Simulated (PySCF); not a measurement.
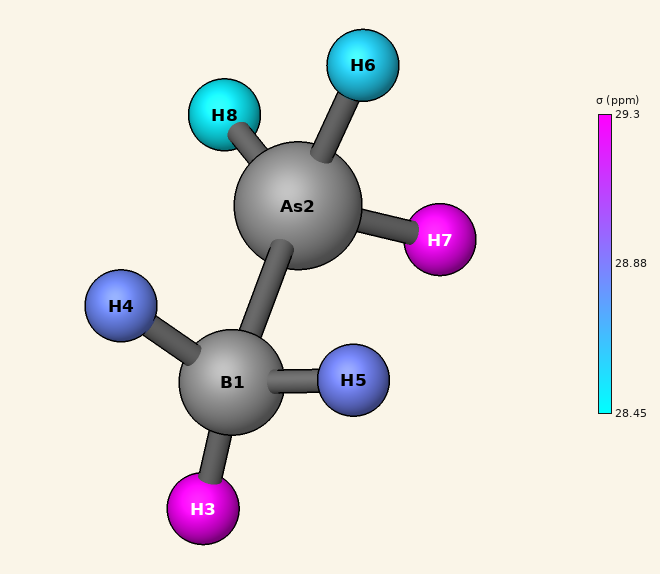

Atoms are coloured by their isotropic NMR shieldings (H only, the others grey). Geometry: a frame of a GFN2-xTB molecular-dynamics simulation, not a minimum. Method: GIAO PBE0/pcSseg-1 NMR shielding, non-relativistic, gas phase (PySCF 2.14.0).

List the isotropic NMR shieldings of the H atoms.

```
atom  σ (ppm)
  H3    29.29
  H4    28.83
  H5    28.85
  H6    28.58
  H7    29.28
  H8    28.50
```

Cost: the PBE0/pcSseg-1 NMR shielding run behind this (8 atoms in its input) took 12 s of wall time on one thread (processor not recorded).
